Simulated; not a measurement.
**Single-point calculation, with input and output: SnSi$_{3}$**

System: SnSi$_{3}$ (4 atoms in the cell).
Method: DFT, r2SCAN, plane waves, PAW.

The structure was built on a prototype by a generator. The geometry comes from this level: r2SCAN.

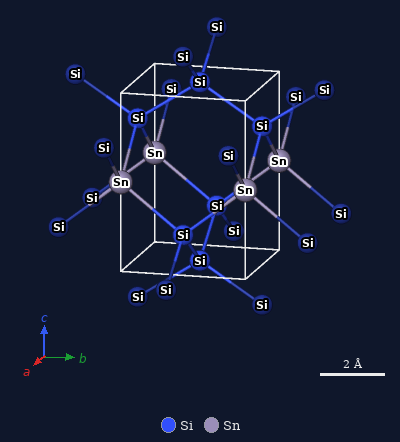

Fig. 1: The structure as given in the input (ball-and-stick view of the cell of the calculation, seen slightly off an axis; neighbours outside the cell are drawn fainter). Near neighbours in the crystal (not all of them lie inside the picture): Si has 2 Si at 2.40 Å and 2 Sn at 2.56 Å; Si has 4 Si at 2.40 Å; Sn has 4 Si at 2.56 Å.

### The input
```yaml
crystal:
  lattice:
    - [4.037638911, 0.0, 0.0]
    - [0.0, 4.037638911, 0.0]
    - [0.0, 0.0, 5.7486205295]
  atoms:
    - { symbol: Si, position: [0.5, 0.0, 0.7746010627] }
    - { symbol: Si, position: [0.5, 0.5, 0.0] }
    - { symbol: Si, position: [0.0, 0.5, 0.2253989373] }
    - { symbol: Sn, position: [0.0, 0.0, 0.5] }
kpoints:
  mp_grid: { grid: [4, 4, 4] }
hamiltonian:
  xc: r2scan
scf:
  occupations: { method: fixed }
  n_extra_bands: 5
  mixing: { beta: 1.9 }
  max_iter: 97
output:
  forces: true
  stress: true
  eigenvalues: true
```

Run on 4 threads of Arm Neoverse V2, 24 GiB of memory available, shared host.

Launch command:
```bash
dft run input.yaml --threads 4 --pin off --max-ram 3686MiB --backend cpu --events-out ev --progress --plain --runs-dir out
```

### The program's output
```
Error: invalid value for `scf.mixing.beta`: must be finite and in (0, 1]; got 1.9
```

### What the run reported

| quantity | value |
| --- | --- |
| outcome | refused by the program |
| space group (tolerance 0.01 Å) | P-4m2 (115) |

### Diagnosis

Some settings of this run were drawn to be unusual or wrong. The program refused the input: “invalid value for `scf.mixing.beta`: must be finite and in (0, 1]; got 1.9”

Run time: the run behind this (4 atoms in its input) lasted 0.01 s of wall time on 4 threads of Arm Neoverse V2. The machine was shared, so the time is rough. The program was a development build.
